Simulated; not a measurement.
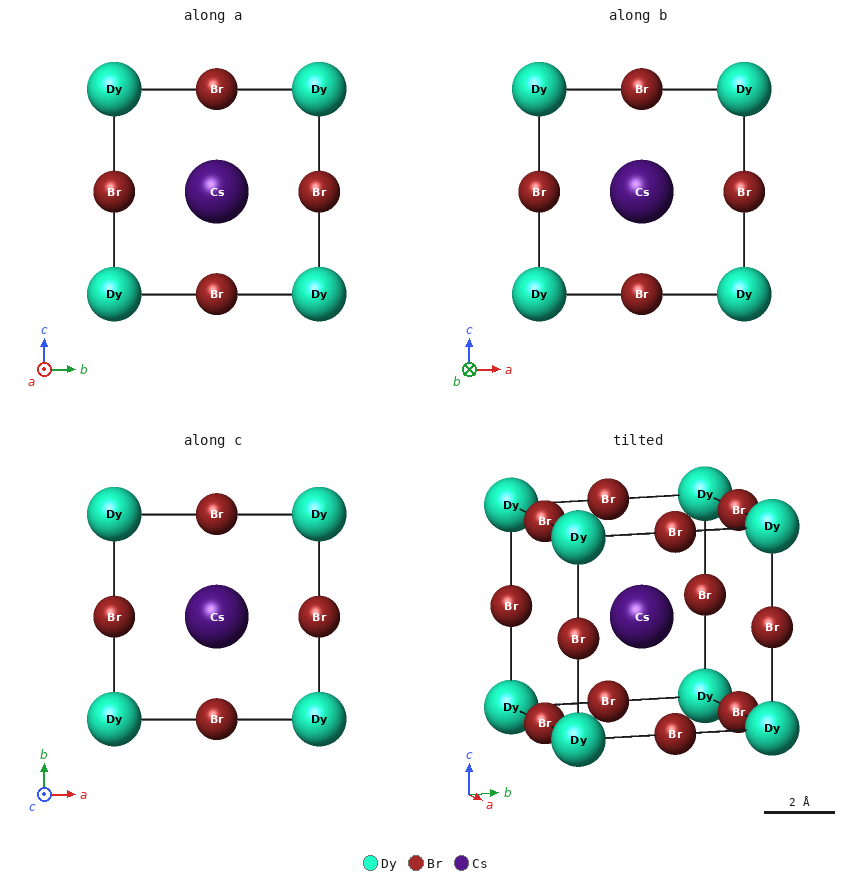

An orthographic spheres-only view of the structure, along the a axis, along the b axis, along the c axis and slightly off an axis. The conventional unit cell is drawn as a box.

Lattice parameters: a = 5.912 Å, b = 5.912 Å, c = 5.912 Å, α = 90.00°, β = 90.00°, γ = 90.00°. Put a along x and b in the xy plane.

Record the structure as a POSCAR file.

```
Dy Br Cs
1.0
     5.912    0.000    0.000
     0.000    5.912    0.000
     0.000    0.000    5.912
Dy Br Cs
1 3 1
Direct
  0.0000 0.0000 0.0000
  0.5000 0.0000 0.0000
  0.0000 0.5000 0.0000
  0.0000 0.0000 0.5000
  0.5000 0.5000 0.5000
```

Provenance: a generated cell, made by putting these elements into a known structure type (the compound may or may not exist in this form); not relaxed. It went into a calculation with the program.

Cost: the run behind this (5 atoms in its input) took 2.2 min of wall time on one thread (processor not recorded). The program was a development build.
